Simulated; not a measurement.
# CHBClSi (SMILES Cl[B-]1=[Si]=C1) (charge −1): what the fields show

The calculation's input:

```
crystal:
  periodic: [false, false, false]
  atoms:
    - {symbol: C, position_ang: [0.689207, 0.144598, 0.020688]}
    - {symbol: B, position_ang: [-0.648593, -0.065321, 0.536064]}
    - {symbol: Cl, position_ang: [-1.486743, -1.130487, 1.777052]}
    - {symbol: Si, position_ang: [-0.457632, 1.289704, -0.840488]}
    - {symbol: H, position_ang: [1.747710, -0.143234, 0.059282]}
basis:
  gaussian:
    orbitals: def2-TZVPD
total_charge: -1
hamiltonian:
  xc: pbe0
output: {forces: true, orbitals: {seedname: orbitals}}
```

Command:

```sh
dft run input.yaml --threads 1 --pin off --max-ram 2610MiB --events-out events.jsonl --progress --plain --runs-dir runs
```

Geometry: r2SCAN-D4/def2-SVPD.

All numbers below come from isolated molecule in a Gaussian basis; Kohn-Sham density functional theory, functional PBE0.

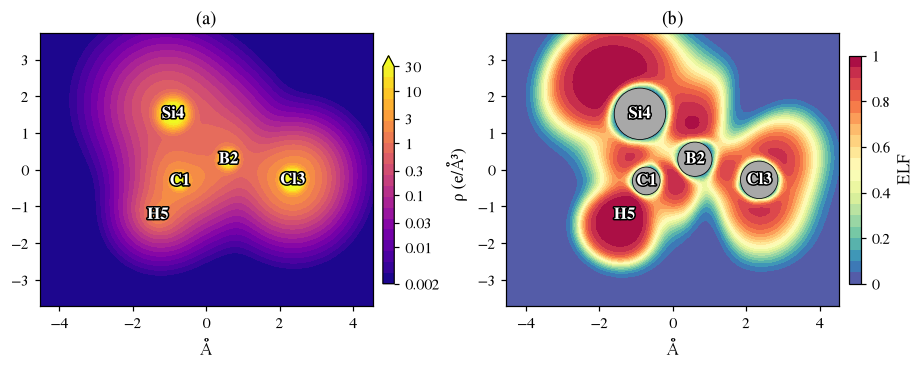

Figure 1. (a) electron density; (b) electron localisation function on the molecular plane. Grey discs cover the atomic cores in the ELF map.

**What does the map show?**

The plane passes through C, B, Cl, Si and H nuclei. C–B (1.45 Å): ρ is about 1.6 e/Å³ halfway; the ELF peaks at about 0.90 between the atoms; localised, covalent bonding. C–Si (1.84 Å): the density is about 0.89 e/Å³ at the midpoint; the ELF peaks at about 0.85 between the atoms; localised, covalent bonding. B–Cl (1.84 Å): the density is about 1.1 e/Å³ at the midpoint; the ELF peaks at about 0.90 between the atoms; a shared but strongly polarised pair. Si–B (1.94 Å): the density is about 0.7 e/Å³ at the midpoint; the ELF peaks at about 0.70 between the atoms. C–H (1.10 Å): ρ at the midpoint is about 1.9 e/Å³; the ELF climbs to about 1 towards the hydrogen, as it does in any bond to H; a covalent bond by its length. The ELF also peaks beside Cl3 and Si4, away from the bonds: lone-pair regions.

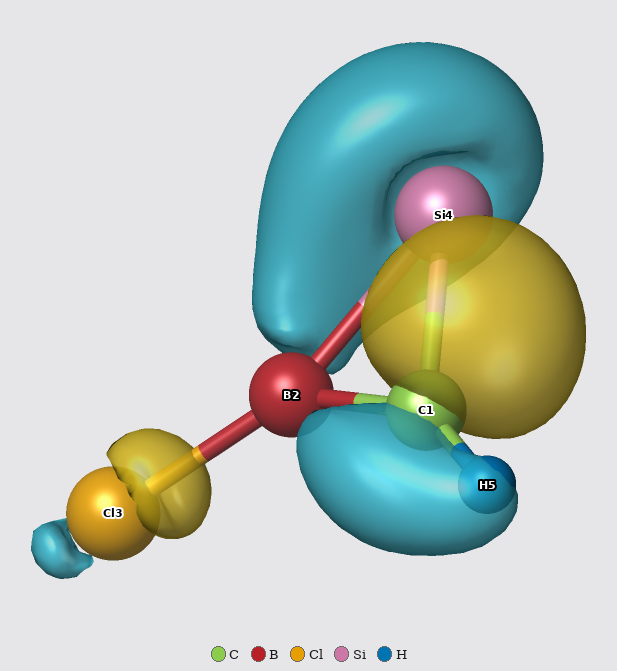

Figure 2. The HOMO−1 at ±0.15 Å⁻³ᐟ² (yellow and cyan are the two phases), seen at a tilt.

**What is the character of this orbital?**

It lies mainly on Si4 (about 45 %), C1 (about 35 %) and B2 (about 10 %); it is symmetric in the molecular plane (an in-plane orbital: σ, lone-pair or in-plane π type). Its energy is −1.87 eV.

Timing: the run behind this (5 atoms in its input) took 14 s of wall time on one thread of Intel Xeon at 2.5 GHz (Skylake/Cascade Lake). The host was shared with other jobs. The program was a development build.
